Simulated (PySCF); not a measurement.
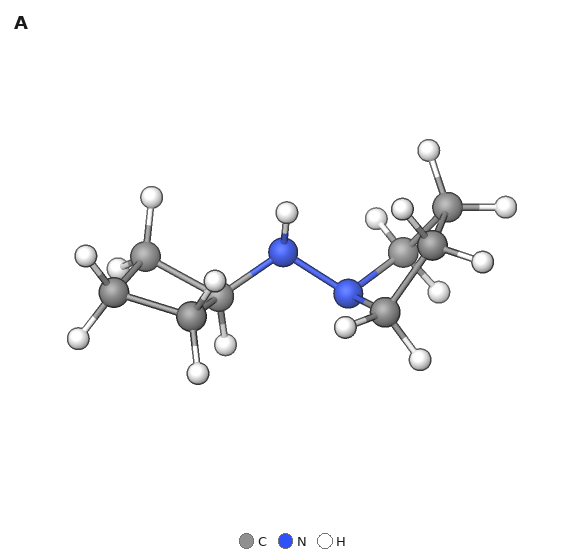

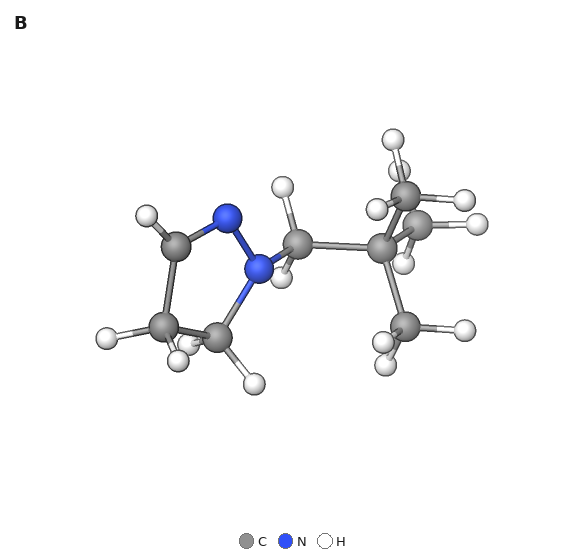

2 stationary structures of one formula. Geometries: GFN2-xTB. Electronic energies: PBE0/pcSseg-1 (PySCF 2.14.0), without zero-point energy. No frequency run is at hand to confirm each as a minimum. Each is one conformer, not always the lowest.

Question: Which structure is the most stable?

Answer: B is lowest; A lies 0.935 eV above it. A is `C1CC(NN2CCCC2)C1`, B is `CC(C)(C)CN1CCC=N1`.

Timing: of two timed runs behind this (PBE0/pcSseg-1 NMR shielding; inputs of 26 atoms), the shorter took 66 s of wall time and the longer 68 s, on one thread of Arm Neoverse V1. The hosts were shared with other jobs.
